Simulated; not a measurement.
# Phonons of Sr₃SnO

Sr₃SnO, cubic, space group Pm3̄m (No. 221), a = 5.092 Å. The plot shows phonons computed with PBEsol by density-functional perturbation theory on 2 × 2 × 2 wavevectors (a plane-wave cutoff of 420 eV and 8 × 8 × 8 k-points), at the computed lattice constants. The density of states beside it is slightly smoothed.

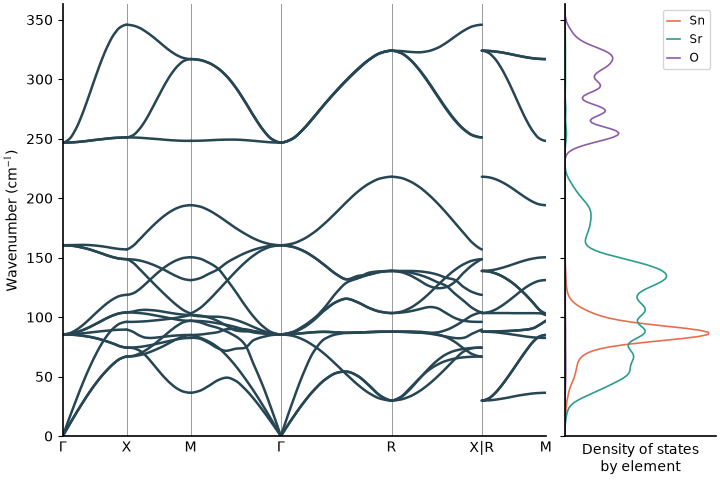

The primitive cell holds five atoms, which makes 15 branches: three acoustic ones and 12 optical ones. Between 218 and 247 cm⁻¹ there are no modes; this gap parts the lower 12 branches from the upper 3. Sr has most of the kinetic energy under the gap (about 75 %), O over it (nearly 100 %). The density of states peaks near 87.0 cm⁻¹; half of all modes lie below 109 cm⁻¹. The slopes of the acoustic branches next to Γ give speeds of sound towards X of 2.8 km/s for the two transverse waves and 4.5 km/s for the longitudinal one. Along Γ–X, for example, the two lowest branches coincide: they are the transverse acoustic pair, which reaches 66.8 cm⁻¹ at X. At 300 K the thermal energy kT corresponds to 209 cm⁻¹; the harmonic heat capacity then reaches 95 % of the classical 3R per mole of atoms. The zero-point energy comes to 26 meV per atom.

The run (DFPT phonons, PBEsol, Sr3SnO, 5 atoms, k-mesh 8×8×8, cutoff 420 eV, q-mesh 2×2×2) took 5.1 min on 4 threads of Arm Neoverse V1, shared host.
